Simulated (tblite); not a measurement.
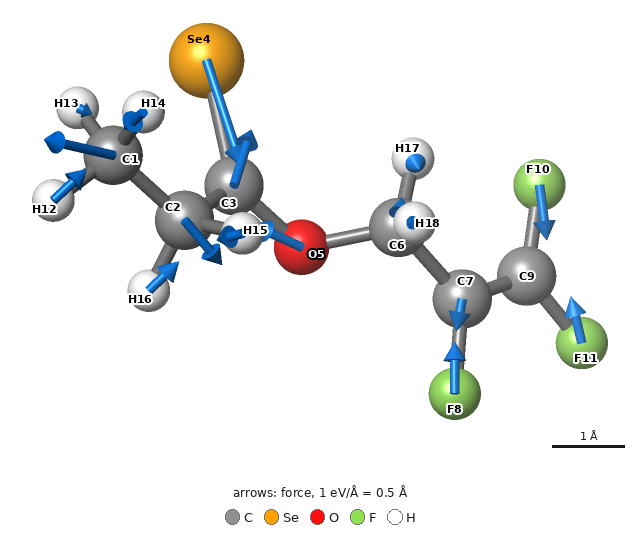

Starting geometry of C$_{6}$H$_{7}$F$_{3}$OSe with the computed forces as blue arrows. The picture is a ball-and-stick view, seen from a free direction.

Level of theory: tblite, GFN2-xTB geometry optimisation, gas phase. 

### Is this structure relaxed? If not, where do the atoms go?

It isn't relaxed: the largest force vector, on Se4, is 3.33 eV/Å. The final displacements have little in common with the starting forces (cosine between the two patterns 0.20). The atom that moves furthest after the best rigid fit is F10 (3.08 Å). Largest moves by element: F 3.08 Å, Se 1.77 Å, C 1.21 Å, H 1.13 Å, O 0.99 Å. Some distances before and after: Se4–C6 3.611 → 3.025 Å, C3–Se4 1.960 → 1.773 Å, C3–O5 1.401 → 1.329 Å, C1–H12 1.139 → 1.086 Å. Bond angles that change, for instance: F10–C9–F11 117.4° → 111.0°, C7–C6–H17 105.2° → 111.4°, C2–C1–H13 116.3° → 110.6°. Among other motions, groups turn about C3–O5 by about 80°, C6–C7 by about 75°, C1–C2 by about 35°. After 155 geometry steps the energy has fallen by 33.2 kcal/mol.

The GFN2-xTB geometry optimisation behind this (18 atoms in its input) took 1.4 s of wall time on one thread of Arm Neoverse V1, with a peak memory of 0.18 GiB. The host was shared with other jobs, which can slow a run.
